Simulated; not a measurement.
# Tl2SnH4: what a guessed cell relaxes into, part 3 of 3

Where does this trial cell of Tl2SnH4 go when cell and atoms are let free?

DFT PBE, scalar-relativistic, plane waves, PAW.

## (4) Final relaxation

The end of the coarse run is made exact in the group found at a tolerance of 0.06 Å and reduced to its primitive cell.

input.yaml

```yaml
crystal:
  lattice:
    - [2.0081498168, 1.1594058373, 8.5997547107]
    - [-2.0081498168, 1.1594058373, 8.5997547107]
    - [0.0, -2.3188116746, 8.5997547107]
  atoms:
    - { symbol: Tl, position: [0.1206531202, 0.1206531202, 0.1206531202] }
    - { symbol: Tl, position: [0.8793468798, 0.8793468798, 0.8793468798] }
    - { symbol: Sn, position: [0.0, 0.0, 0.0] }
    - { symbol: H, position: [0.5, 0.5, 0.5] }
    - { symbol: H, position: [0.5, 0.5, 0.0] }
    - { symbol: H, position: [0.0, 0.5, 0.5] }
    - { symbol: H, position: [0.5, 0.0, 0.5] }
basis:
  ecutwfc: 420
kpoints:
  mp_grid: { grid: [12, 12, 12] }
hamiltonian:
  xc: pbe
scf:
  occupations: { method: gaussian, width: 0.1 }
output:
  forces: true
  stress: true
  eigenvalues: true
relax:
  adjacent_minimum: "off"
  f_tol: 0.01
  max_steps: 80
  cell: { stress_tol: 0.05 }
```

Command:

```
> dft run input.yaml --threads 1 --pin off --max-ram 2560MiB --backend cpu --events-out ev --progress --plain --runs-dir out
```

Output:

```text
Warning: RAYON_NUM_THREADS=1 ignored (pool sized by the plan → 1); use --threads N
basis.fft_grid_basis auto: the FFT boxes are laid along the combinations [[1, 0, -1], [0, 1, -1], [0, 0, 1]] of the cell's own vectors, 4.016, 4.016 and 8.907 Å long. The dense box has 27×27×60 points. Along the cell's own vectors, as sized, it would have 60×60×60, 4.94 times as many. Of the 12 symmetry operations that the crystal satisfies within crystal.symmetry.tolerance (time reversal apart; of a slab, those that keep its plane) the dense box along the cell's own vectors carries 12, and the one as laid loses 8 of those. basis.fft_grid_basis: typed keeps the cell's own vectors: state it where this run's energies or levels are differenced outside the engine with another run's, or held beside a run that keeps those vectors.
Engine: dft, x86_64-unknown-linux-gnu
Pseudopotentials: kind: paw
Pseudopotential: Tl, paw, valence charge 13, recommended cutoff 420 eV (normal), Tl.paw
Pseudopotential: Sn, paw, valence charge 14, recommended cutoff 420 eV (normal), Sn.paw
Pseudopotential: H, paw, valence charge 1, recommended cutoff 420 eV (normal), H.paw
Functional definition: PBE
  parameter kappa = 0.804
  parameter beta = 0.06672455060314922
  exchange = pbe_x(kappa = kappa, mu = beta*pi^2/3)
  correlation = pbe_c(beta = beta)
Crystal: 7 atoms, lattice volume = 120.135 Å³
Basis set: ecut = 420 eV, 2345 PW (Γ), FFT grids on a1−a3, a2−a3, a3, exchange–correlation on 54×54×120 points (8 copies of the dense FFT grid, shifted against one another)
Bands: 29, of which v1, the nominal top of the filled ones, is band 22 counted from 1 (21 counted from 0)
Symmetry: 12 space group operations
Space group: R-3m (ITA 166), of the structure as read, at distance tolerance 4.9e-5 Å
k-points: 189 of 1728
Non-local potential: Tl, projectors of the file, l = 0: 2, l = 1: 2, l = 2: 2, l = 3: 1
Non-local potential: Sn, projectors of the file, l = 0: 2, l = 1: 2, l = 2: 2, l = 3: 2
Non-local potential: H, projectors of the file, l = 0: 2, l = 1: 1
PAW form: soft (Blöchl's): semilocal exchange-correlation on the pseudo side does not see the compensation charge
PAW one-centre angular grid: Tl, 590 points (default); XC on 64 Gauss nodes
PAW one-centre angular grid: Sn, 590 points (default); XC on 64 Gauss nodes
PAW one-centre angular grid: H, 110 points (default); XC on 64 Gauss nodes
Initial density: superposition of atomic densities (neutral atoms: chi_scale 0, normalization atom), corrected by the library's trained network
Initial wavefunctions: pseudopotential atomic-orbital guess
Functional: x = pbe(κ = 0.804, μ = 0.2195149727645171), c = pbe(β = 0.06672455060314922)
SCF iter   1: F=—  HF=-28971.982971 eV  |F-HF|=—  |Δ(HF+E_count)|=         —  Δρ=6.80e-3  dr2=4.89e-1  ethr=1.77e-3  ⟨swp⟩=6.7  Hψ=26704  notcnv=0
preconditioner: auto → LDOS  [metal: Δε(μ)=0.025 eV  Ē_g=14.777 eV  σ=0.100 eV  W_gap=0.14  n_scr=30 (ndim 8)  ℏωp=22.5 eV  f_vac=0.020  D(μ)=1.37/eV (n_scr^D=2)  β→1.0]
SCF iter   2: F=—  HF=-28971.923364 eV  |F-HF|=—  |Δ(HF+E_count)|=   5.96e-2  Δρ=4.37e-3  dr2=1.51e-1  ethr=1.11e-3  ⟨swp⟩=2.4  Hψ=8006  notcnv=0  defer=363
SCF iter   3: F=—  HF=-28971.902222 eV  |F-HF|=—  |Δ(HF+E_count)|=   2.11e-2  Δρ=6.48e-4  dr2=3.34e-3  ethr=3.43e-4  ⟨swp⟩=2.0  Hψ=6426  notcnv=0  defer=355
SCF iter   4: F=—  HF=-28971.901858 eV  |F-HF|=—  |Δ(HF+E_count)|=   3.64e-4  Δρ=3.19e-4  dr2=2.67e-4  ethr=7.59e-6  ⟨swp⟩=2.8  Hψ=10675  notcnv=0  defer=322
SCF iter   5: F=—  HF=-28971.901809 eV  |F-HF|=—  |Δ(HF+E_count)|=   4.90e-5  Δρ=9.29e-5  dr2=5.84e-5  ethr=6.06e-7  ⟨swp⟩=3.0  Hψ=9337  notcnv=0  defer=322
SCF iter   6: F=—  HF=-28971.901797 eV  |F-HF|=—  |Δ(HF+E_count)|=   1.16e-5  Δρ=2.51e-5  dr2=1.19e-6  ethr=1.33e-7  ⟨swp⟩=2.2  Hψ=7180  notcnv=0  defer=322
SCF iter   7: F=—  HF=-28971.901797 eV  |F-HF|=—  |Δ(HF+E_count)|=   7.07e-8  Δρ=7.16e-6  dr2=4.11e-7  ethr=2.27e-10  ⟨swp⟩=10.8  Hψ=28449  notcnv=0
SCF iter   8: F=-28971.901797 eV  HF=-28971.901797 eV  |F-HF|=2.97e-8  |Δ(HF+E_count)|=   4.13e-8  Δρ=2.25e-6  dr2=3.42e-8  ethr=2.27e-10  ⟨swp⟩=3.1  Hψ=18746  notcnv=0
SCF 1 converged in 8 iterations: F = -28971.901797 eV  dr2 = 3.42e-8
relax step   1: F+E_penalty+E_count = -28971.90179740 eV  Δ(F+E_penalty+E_count) = +0.000e0 eV  max|allowed force component| = 4.442e-2 eV/Å  Δτ_max = 0.0000 Å  P = -0.099 GPa  Ω = 120.135 Å³  (8 SCF iters, dr2 threshold 1.00e-7 eV, accepted)
Crystal: 7 atoms, lattice volume = 119.825 Å³
Initial density: handed on by an earlier stage of this run
Initial wavefunctions: those handed on with the density
iter 1 solved again at ethr=7.81e-6 eV; its pass at ethr=3.10e-3 eV (dr2=3.44e-3 eV) is discarded
SCF iter   1: F=—  HF=-28971.903012 eV  |F-HF|=—  |Δ(HF+E_count)|=         —  Δρ=6.45e-4  dr2=3.43e-3  ethr=7.81e-6  ⟨swp⟩=2.0  Hψ=29363  notcnv=0
preconditioner: auto → LDOS  [metal: Δε(μ)=0.013 eV  Ē_g=14.822 eV  σ=0.100 eV  W_gap=0.07  n_scr=30 (ndim 8)  ℏωp=22.5 eV  f_vac=0.018  D(μ)=1.87/eV (n_scr^D=4)  β→1.0]
SCF iter   2: F=—  HF=-28971.902560 eV  |F-HF|=—  |Δ(HF+E_count)|=   4.52e-4  Δρ=1.30e-4  dr2=1.49e-5  ethr=7.80e-6  ⟨swp⟩=1.4  Hψ=5574  notcnv=0
SCF iter   3: F=—  HF=-28971.902560 eV  |F-HF|=—  |Δ(HF+E_count)|=   5.33e-7  Δρ=8.07e-5  dr2=9.93e-6  ethr=4.38e-10  ⟨swp⟩=9.3  Hψ=32081  notcnv=0
SCF iter   4: F=-28971.902556 eV  HF=-28971.902556 eV  |F-HF|=6.80e-8  |Δ(HF+E_count)|=   4.15e-6  Δρ=1.09e-5  dr2=9.28e-8  ethr=4.38e-10  ⟨swp⟩=5.0  Hψ=28131  notcnv=0
SCF 2 converged in 4 iterations: F = -28971.902556 eV  dr2 = 9.28e-8
relax step   2: F+E_penalty+E_count = -28971.90255571 eV  Δ(F+E_penalty+E_count) = -7.583e-4 eV  max|allowed force component| = 8.056e-2 eV/Å  Δτ_max = 0.0147 Å  P = +0.059 GPa  Ω = 119.825 Å³  energy of the carried Pulay correction = +1.930e-4 eV  (4 SCF iters, dr2 threshold 1.93e-7 eV, accepted)
Crystal: 7 atoms, lattice volume = 119.578 Å³
iter 1 solved again at ethr=3.42e-7 eV; its pass at ethr=3.10e-3 eV (dr2=1.50e-4 eV) is discarded
SCF iter   1: F=—  HF=-28971.903814 eV  |F-HF|=—  |Δ(HF+E_count)|=         —  Δρ=3.25e-4  dr2=1.19e-4  ethr=3.42e-7  ⟨swp⟩=3.0  Hψ=30906  notcnv=0
preconditioner: auto → LDOS  [metal: Δε(μ)=0.003 eV  Ē_g=14.824 eV  σ=0.100 eV  W_gap=0.02  n_scr=30 (ndim 8)  ℏωp=22.5 eV  f_vac=0.016  D(μ)=1.97/eV (n_scr^D=4)  β→1.0]
SCF iter   2: F=—  HF=-28971.903810 eV  |F-HF|=—  |Δ(HF+E_count)|=   4.53e-6  Δρ=6.43e-5  dr2=6.54e-6  ethr=2.70e-7  ⟨swp⟩=2.3  Hψ=9152  notcnv=0
SCF iter   3: F=—  HF=-28971.903810 eV  |F-HF|=—  |Δ(HF+E_count)|=   7.83e-7  Δρ=5.01e-5  dr2=4.54e-6  ethr=9.22e-10  ⟨swp⟩=7.6  Hψ=28907  notcnv=0
SCF iter   4: F=-28971.903809 eV  HF=-28971.903809 eV  |F-HF|=6.33e-9  |Δ(HF+E_count)|=   1.48e-6  Δρ=7.29e-6  dr2=4.83e-8  ethr=9.22e-10  ⟨swp⟩=3.1  Hψ=23229  notcnv=0
SCF 3 converged in 4 iterations: F = -28971.903809 eV  dr2 = 4.83e-8
relax step   3: F+E_penalty+E_count = -28971.90380894 eV  Δ(F+E_penalty+E_count) = -1.253e-3 eV  max|allowed force component| = 2.841e-3 eV/Å  Δτ_max = 0.0134 Å  P = +0.128 GPa  Ω = 119.578 Å³  energy of the carried Pulay correction = +3.477e-4 eV  (4 SCF iters, dr2 threshold 4.06e-7 eV, accepted)
Crystal: 7 atoms, lattice volume = 120.063 Å³
Basis set: ecut = 420 eV, 2357 PW (Γ), FFT grids on a1−a3, a2−a3, a3, exchange–correlation on 54×54×120 points (8 copies of the dense FFT grid, shifted against one another)
iter 1 solved again at ethr=4.37e-7 eV; its pass at ethr=3.10e-3 eV (dr2=1.92e-4 eV) is discarded
SCF iter   1: F=—  HF=-28971.903871 eV  |F-HF|=—  |Δ(HF+E_count)|=         —  Δρ=2.46e-4  dr2=1.81e-4  ethr=4.37e-7  ⟨swp⟩=2.1  Hψ=28399  notcnv=0
preconditioner: auto → LDOS  [metal: Δε(μ)=0.010 eV  Ē_g=14.813 eV  σ=0.100 eV  W_gap=0.06  n_scr=30 (ndim 8)  ℏωp=22.5 eV  f_vac=0.017  D(μ)=2.00/eV (n_scr^D=4)  β→1.0]
SCF iter   2: F=—  HF=-28971.903844 eV  |F-HF|=—  |Δ(HF+E_count)|=   2.62e-5  Δρ=9.94e-5  dr2=1.39e-5  ethr=4.10e-7  ⟨swp⟩=2.0  Hψ=8600  notcnv=0
SCF iter   3: F=—  HF=-28971.903843 eV  |F-HF|=—  |Δ(HF+E_count)|=   1.48e-6  Δρ=7.68e-5  dr2=1.02e-5  ethr=3.15e-8  ⟨swp⟩=2.0  Hψ=8646  notcnv=0
SCF iter   4: F=—  HF=-28971.903840 eV  |F-HF|=—  |Δ(HF+E_count)|=   3.36e-6  Δρ=8.35e-6  dr2=1.12e-7  ethr=2.33e-8  ⟨swp⟩=2.0  Hψ=8618  notcnv=0
SCF iter   5: F=-28971.903840 eV  HF=-28971.903840 eV  |F-HF|=2.15e-8  |Δ(HF+E_count)|=   3.36e-8  Δρ=3.99e-6  dr2=2.81e-8  ethr=2.10e-10  ⟨swp⟩=5.4  Hψ=22033  notcnv=0
SCF 4 converged in 5 iterations: F = -28971.903840 eV  dr2 = 2.81e-8
relax step   4: F+E_penalty+E_count = -28971.90383967 eV  Δ(F+E_penalty+E_count) = -3.072e-5 eV  max|allowed force component| = 8.802e-4 eV/Å  Δτ_max = 0.0012 Å  P = +0.017 GPa  Ω = 120.063 Å³  energy of the carried Pulay correction = +4.501e-5 eV  (5 SCF iters, dr2 threshold 9.24e-8 eV, accepted)
Crystal: 7 atoms, lattice volume = 120.235 Å³
iter 1 solved again at ethr=1.98e-7 eV; its pass at ethr=3.10e-3 eV (dr2=8.72e-5 eV) is discarded
SCF iter   1: F=—  HF=-28971.903827 eV  |F-HF|=—  |Δ(HF+E_count)|=         —  Δρ=1.37e-4  dr2=4.16e-5  ethr=1.98e-7  ⟨swp⟩=3.4  Hψ=30641  notcnv=0
preconditioner: auto → LDOS  [metal: Δε(μ)=0.010 eV  Ē_g=14.805 eV  σ=0.100 eV  W_gap=0.06  n_scr=30 (ndim 8)  ℏωp=22.5 eV  f_vac=0.017  D(μ)=2.00/eV (n_scr^D=4)  β→1.0]
SCF iter   2: F=—  HF=-28971.903824 eV  |F-HF|=—  |Δ(HF+E_count)|=   2.39e-6  Δρ=7.58e-5  dr2=7.78e-6  ethr=9.46e-8  ⟨swp⟩=2.0  Hψ=8698  notcnv=0
SCF iter   3: F=—  HF=-28971.903821 eV  |F-HF|=—  |Δ(HF+E_count)|=   2.82e-6  Δρ=3.91e-5  dr2=3.19e-6  ethr=1.77e-8  ⟨swp⟩=2.0  Hψ=8654  notcnv=0
SCF iter   4: F=—  HF=-28971.903821 eV  |F-HF|=—  |Δ(HF+E_count)|=   7.17e-7  Δρ=1.49e-5  dr2=4.47e-7  ethr=7.25e-9  ⟨swp⟩=2.3  Hψ=8287  notcnv=0
SCF iter   5: F=—  HF=-28971.903820 eV  |F-HF|=—  |Δ(HF+E_count)|=   1.15e-7  Δρ=4.31e-6  dr2=4.63e-8  ethr=1.02e-9  ⟨swp⟩=2.0  Hψ=8475  notcnv=0
SCF iter   6: F=-28971.903820 eV  HF=-28971.903820 eV  |F-HF|=8.73e-11  |Δ(HF+E_count)|=   9.28e-9  Δρ=5.31e-7  dr2=4.02e-10  ethr=2.84e-11  ⟨swp⟩=5.0  Hψ=18412  notcnv=0
SCF 5 converged in 6 iterations: F = -28971.903820 eV  dr2 = 4.02e-10
relax step   5: F+E_penalty+E_count = -28971.90382045 eV  Δ(F+E_penalty+E_count) = +1.921e-5 eV  max|allowed force component| = 6.302e-4 eV/Å  Δτ_max = 0.0018 Å  P = -0.001 GPa  Ω = 120.235 Å³  energy of the carried Pulay correction = -6.211e-5 eV  (6 SCF iters, dr2 threshold 1.25e-8 eV, accepted)
Basis set: ecut = 420 eV, 2357 PW (Γ), FFT grids on a1−a3, a2−a3, a3, exchange–correlation on 54×54×128 points (8 copies of the dense FFT grid, shifted against one another)
Initial wavefunctions: pseudopotential atomic-orbital guess (no wavefunctions were taken with the density)
iter 1 solved again at ethr=3.26e-7 eV; its pass at ethr=3.10e-3 eV (dr2=1.44e-4 eV) is discarded
SCF iter   1: F=—  HF=-28971.903724 eV  |F-HF|=—  |Δ(HF+E_count)|=         —  Δρ=5.08e-5  dr2=1.40e-7  ethr=3.26e-7  ⟨swp⟩=3.0  Hψ=40228  notcnv=0
eigensolver tolerance schedule: the retry pair's looser diagonalisation over-reported the residual by 1026.74 of it (diagonalisation noise at 0.12 of the residual, at the tolerance the schedule requests for it); recorded, not acted on — ethr = c·dr2/N_el stays at c = 1.0e-1
preconditioner: auto → LDOS  [metal: Δε(μ)=0.009 eV  Ē_g=14.804 eV  σ=0.100 eV  W_gap=0.05  n_scr=30 (ndim 8)  ℏωp=22.5 eV  f_vac=0.017  D(μ)=2.00/eV (n_scr^D=4)  β→1.0]
SCF iter   2: F=—  HF=-28971.903778 eV  |F-HF|=—  |Δ(HF+E_count)|=   5.43e-5  Δρ=2.01e-6  dr2=2.02e-9  ethr=3.18e-10  ⟨swp⟩=2.6  Hψ=10014  notcnv=0
SCF iter   3: F=—  HF=-28971.903778 eV  |F-HF|=—  |Δ(HF+E_count)|=   1.88e-9  Δρ=9.46e-7  dr2=1.18e-9  ethr=1.00e-12  ⟨swp⟩=8.0  Hψ=28502  notcnv=0
SCF iter   4: F=-28971.903778 eV  HF=-28971.903778 eV  |F-HF|=4.37e-11  |Δ(HF+E_count)|=  6.26e-10  Δρ=1.84e-7  dr2=4.09e-11  ethr=1.00e-12  ⟨swp⟩=3.8  Hψ=22197  notcnv=0
SCF 6 converged in 4 iterations: F = -28971.903778 eV  dr2 = 4.09e-11
relax step   6: F+E_penalty+E_count = -28971.90377792 eV  Δ(F+E_penalty+E_count) = +4.253e-5 eV  max|allowed force component| = 5.719e-4 eV/Å  Δτ_max = 0.0000 Å  P = -0.001 GPa  Ω = 120.235 Å³  stress off target by 2.41e-3 GPa  SCF on the basis re-selected at this cell (its energy is not comparable with the rows above)  (4 SCF iters)
basis re-selected at this cell: Δ(F+E_penalty+E_count) = +4.253e-5 eV, ΔP = -0.000 GPa vs the last step (what re-selecting the basis moved, of the pressure what is left beyond the Pulay correction that the steps carried, after the strain that the cell walked since its last selection, with what the two solves' SCF thresholds leave and, on support functions, any second-order correction that the steps lacked; it is no measure of the basis error at this ecutwfc). The dense FFT grid was sized anew with the basis: this SCF ran on 27×27×64 points, the steps before it on 27×27×60, so part of this shift can come from that change (see relax.cell in the input reference). This SCF's stress stands 2.41e-3 GPa from its target on what of the cell is left free (relax.cell.stress_tol is 5.00e-2 GPa) and its largest allowed force component is 5.72e-4 eV/Å (relax.f_tol is 1.00e-2 eV/Å): within both
SCF converged after 4 iterations
Free energy (F): -28971.903778 eV
Harris-Foulkes:  -28971.903778 eV  (|F-HF|=4.37e-11)
Internal energy: -28971.893776 eV  (E = F + TS)
E sigma→0 (E₀):  -28971.898777 eV
Entropy (-TS):   -0.010002 eV (-1.429 meV/atom)
Fermi energy:    7.041529 eV
--- Per-component energies (eV) ---
  E_band       = -206.510643
  E_kinetic    = 903.862414
  E_local      = -3277.055264  (includes V_loc(G=0)·N_el)
  E_nonlocal   = 608.278042
  E_hartree    = 1444.584198
  E_xc         = -876.170328
  E_vxc        = -422.202157  (∫ρ·V_xc dr)
  E_paw        = -24469.924225  (= ΣΔE_a)
  E_vpaw       = -908.558314  (= ΣTr[D̂ρ^β])
  E_aug_tail   = -0.004033  (compensation charges beyond the density's cutoff)
  E_ewald      = -3305.464581
  E_smearing   = -0.010002  (= −TS)
  E_closure    = 0.000000  (closes the sum)
  Σ components = -28971.903778   (vs F -28971.903778, Δ=0.00e0)
--- Forces (eV/Å), atoms counted from 1 ---
  atom   1  Tl    -0.00000000    -0.00000000    -0.00057188
  atom   2  Tl     0.00000000     0.00000000     0.00057188
  atom   3  Sn    -0.00000000     0.00000000     0.00000000
  atom   4  H      0.00000000     0.00000000    -0.00000000
  atom   5  H     -0.00000000    -0.00000000    -0.00000000
  atom   6  H      0.00000000     0.00000000    -0.00000000
  atom   7  H      0.00000000     0.00000000    -0.00000000
  max |Σ_I F_I| component: 2.31e-18 eV/Å
--- Stress (GPa, compression-positive) ---
        0.000055      -0.000000       0.000000
       -0.000000       0.000055      -0.000000
        0.000000      -0.000000      -0.002411
  P = ⅓ Tr σ = -0.0008 GPa (-0.008 kbar)
--- Band table (eV; the first three rows and the last of 189) ---
  k-point 0: bands = ["-14.9366", "-14.8573", "-14.8573", "-14.8298", "-14.8298", "-4.6409", "-4.6305", "-4.6305", "-4.6143", "-4.5468", "-4.5468", "-4.3497", "-4.3497", "-4.2067", "-4.2067", "-3.9575", "-1.8853", "0.8566", "5.7269", "6.7661", "6.7661", "6.8679", "8.9916", "8.9916", "8.9950", "10.4954", "11.8787", "11.8787", "13.2830"]
  k-point 1: bands = ["-14.9340", "-14.8569", "-14.8529", "-14.8307", "-14.8300", "-4.6610", "-4.6281", "-4.6045", "-4.5956", "-4.5432", "-4.5358", "-4.3542", "-4.3487", "-4.2234", "-4.2048", "-3.8938", "-1.7860", "0.9298", "5.6100", "6.1787", "6.3720", "6.9359", "8.2396", "9.2903", "9.5052", "10.9700", "11.3896", "11.5206", "13.1429"]
  k-point 2: bands = ["-14.9274", "-14.8551", "-14.8408", "-14.8329", "-14.8306", "-4.6775", "-4.6230", "-4.6017", "-4.5597", "-4.5056", "-4.5051", "-4.3694", "-4.3438", "-4.2575", "-4.2005", "-3.6855", "-1.4928", "1.1405", "4.4980", "5.6746", "5.7575", "7.0985", "7.7318", "8.7021", "10.0726", "10.5129", "10.8973", "12.1915", "13.1040"]
  k-point 188: bands = ["-14.9366", "-14.8573", "-14.8573", "-14.8298", "-14.8298", "-4.7452", "-4.6315", "-4.6315", "-4.5466", "-4.5466", "-4.4261", "-4.3504", "-4.3504", "-4.2052", "-4.2052", "-4.0165", "-2.0945", "1.6580", "3.8816", "6.7660", "6.7660", "8.1544", "8.9573", "8.9573", "9.2493", "11.8365", "12.1915", "12.1915", "12.3786"]
--- Relaxed structure (5 steps of the walk, 5 accepted, 1 SCFs on fresh bases) ---
  F+E_penalty+E_count = -28971.90377792 eV   max|allowed force component| = 5.719e-4 eV/Å   (the final SCF, on the basis selected at the relaxed cell)
  cell:  # Å, volume = 120.2346 Å³
    - [1.9974429546873478, 1.1532242275796623, 8.699415618977987]
    - [-1.9974429546873478, 1.1532242275796623, 8.699415618977987]
    - [5.522369301799921e-34, -2.3064484551593245, 8.699415618977987]
  atoms:
    - { symbol: Tl, position: [0.12058926712595817, 0.12058926712595817, 0.12058926712595817] }
    - { symbol: Tl, position: [0.8794107328740419, 0.8794107328740419, 0.8794107328740419] }
    - { symbol: Sn, position: [-3.602103312274098e-20, -3.6021033122741005e-20, -3.6021033122741e-20] }
    - { symbol: H, position: [0.5, 0.5, 0.5] }
    - { symbol: H, position: [0.5, 0.5, 0.0] }
    - { symbol: H, position: [0.0, 0.5, 0.5] }
    - { symbol: H, position: [0.5, 0.0, 0.5] }
```

It took 5.2 min on 1 thread of Intel Xeon Platinum 8259CL at 2.50GHz (Skylake/Cascade Lake), shared host; peak memory 0.81 GiB.

Relaxation path:

| step | energy from step 1 (eV/cell) | largest force component (eV/Å) | pressure (GPa) | volume (Å³) |
| --- | --- | --- | --- | --- |
| 1 | 0.0000 | 0.0444 | -0.10 | 120.13 |
| 2 | -0.0008 | 0.0806 | 0.06 | 119.83 |
| 3 | -0.0020 | 0.0028 | 0.13 | 119.58 |
| 4 | -0.0020 | 0.0009 | 0.02 | 120.06 |
| 5 | -0.0020 | 0.0006 | 0.00 | 120.23 |
| 6 | -0.0020 | 0.0006 | 0.00 | 120.23 |

Step 1 is the start. Step 6 repeats the geometry before it on a plane-wave basis chosen anew for that cell, so its energy need not be comparable with the rows above.

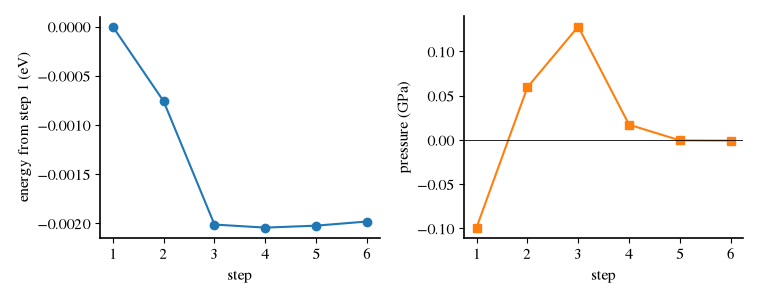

Energy and pressure along the relaxation.

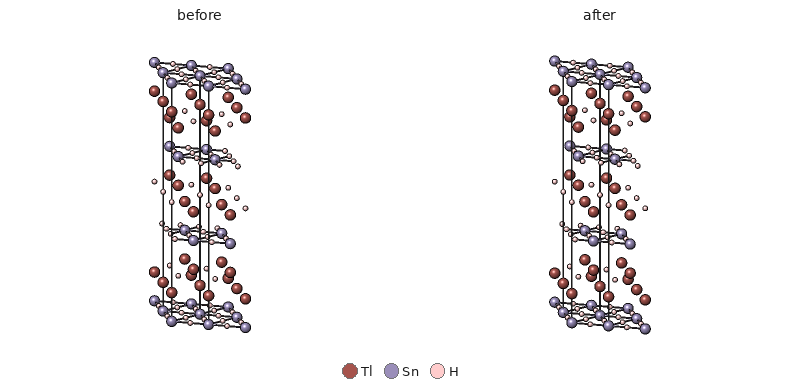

Before and after, at one scale.

Lengths and angles in the start's conventional setting:

|  | before | after | change |
| --- | --- | --- | --- |
| a (Å) | 4.016 | 3.995 | -0.5 % |
| b (Å) | 4.016 | 3.995 | -0.5 % |
| c (Å) | 25.799 | 26.098 | +1.2 % |
| volume (Å³/atom) | 17.16 | 17.18 | +0.1 % |
| shortest distance (Å) | 2.008 | 1.997 | -0.5 % |
| space group (0.01 Å) | R-3m | R-3m | same |

Forces and stress were held to the start's 12 operations: a distortion of lower symmetry was not tested.

## (5) Outcome

The summary covers parts 1 to 3. Changes of volume or cell count from the first structure of part 1.

| quantity | value |
| --- | --- |
| symmetry at the end (tolerance 0.05 Å) | space group R-3m (No. 166) |
| conventional cell | a = 3.995 Å, b = 3.995 Å, c = 26.098 Å, α = 90.00°, β = 90.00°, γ = 120.00° |
| volume | 17.18 Å³/atom |
| energy over the elements (uncorrected; H, N, O, F and Cl as molecules), grey Sn | +0.59 eV/atom |
| gap on the mesh | none (metal) |

What this shows: The space group R-3m (No. 166) is kept, and the volume per atom grows by 42.7 % from the first guess. The formation energy is positive, so the separate elements lie lower. No finished test with a distortion of lower symmetry is shown, so the end may be a saddle point. Spin-orbit coupling is left out for Tl.
